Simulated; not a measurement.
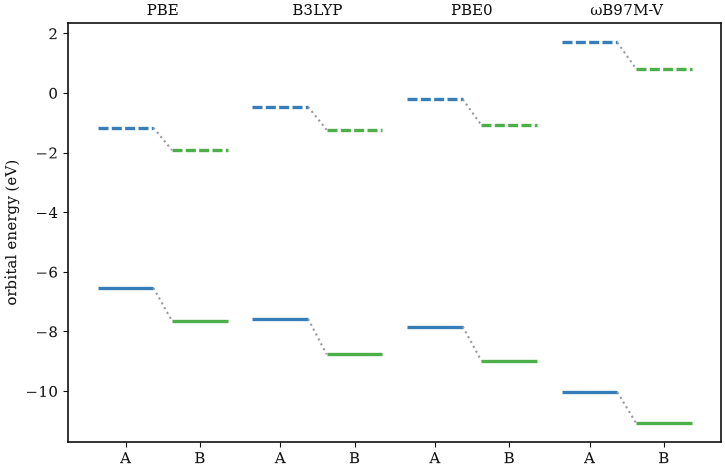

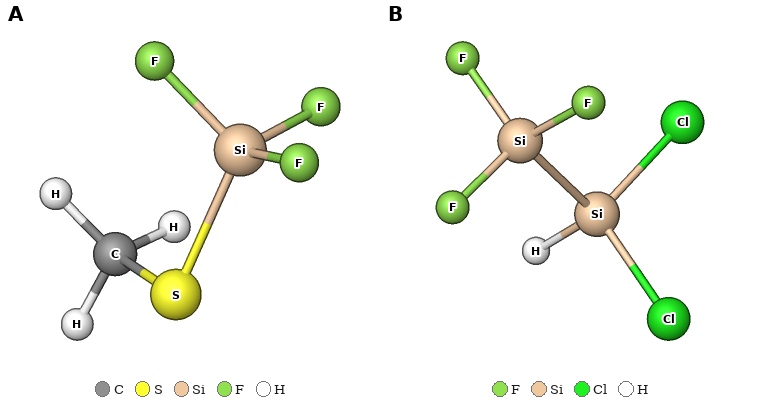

One change: A, CH₃F₃SSi (SMILES CS[Si](F)(F)F), becomes B, Si₂HCl₂F₃ (SMILES F[Si](F)(F)[SiH](Cl)Cl). CH₃S (bound through S) on Si is replaced by SiHCl₂ (bound through Si). HOMO (solid) and LUMO (dashed) computed in def2-TZVPP at PBE0-D4/def2-TZVP geometries, both minima by their frequencies, gas phase. Empty levels above zero depend strongly on the basis.

### What does the change do to HOMO and LUMO?

PBE: the HOMO falls by 1.11 eV, the LUMO falls by 0.75 eV, and the separation goes from 5.38 to 5.73 eV. B3LYP: the HOMO falls by 1.19 eV, the LUMO falls by 0.77 eV, and the separation goes from 7.11 to 7.53 eV. PBE0: the HOMO falls by 1.15 eV, the LUMO falls by 0.86 eV, and the separation goes from 7.62 to 7.91 eV. ωB97M-V: the HOMO falls by 1.02 eV, the LUMO falls by 0.88 eV, and the separation goes from 11.74 to 11.88 eV.

### Do the functionals agree on the effect?

They agree on the direction for both levels; the HOMO shift lies between −1.19 and −1.02 eV and the LUMO shift between −0.88 and −0.75 eV, while the separations themselves differ by up to 6.4 eV between functionals.
